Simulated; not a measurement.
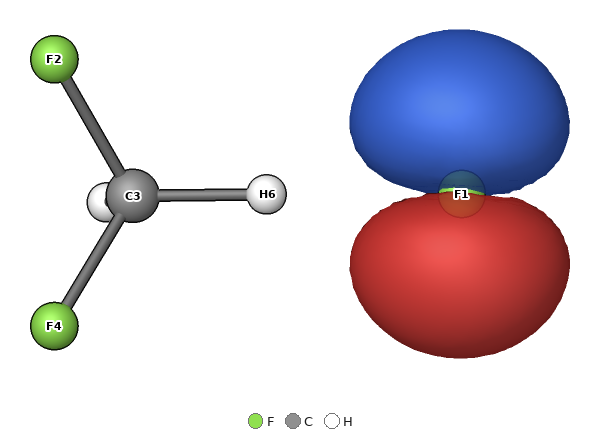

Figure 1: F···CH2F2 (charge −1). The HOMO−1 at ±0.15 Å⁻³ᐟ² (red and blue are the two phases), seen across its widest extent.

Geometry: PBE0-D4/def2-TZVPD.

These are results of RKS PBE0-D4/def2-TZVPPD, not measurements.

```xyz
6

F    -1.2269    0.1483   -1.9837
F     0.4490    1.1516    0.9678
C     0.1674   -0.0522    0.3544
F     1.3738   -0.7152    0.2564
H    -0.4457   -0.6254    1.0616
H    -0.3175    0.0929   -0.6566
```

**Where does this orbital lie, and at what energy?**

Its weight (Hirshfeld) is mainly on F1 (about 95 %); largely a lone pair of F1. Its energy is −1.64 eV.

Cost: the PBE0-D4/def2-TZVPPD run behind this (6 atoms in its input) needed 1.2 s on 4 threads of Arm Neoverse V1. The host was shared with other jobs. The program was a development build.
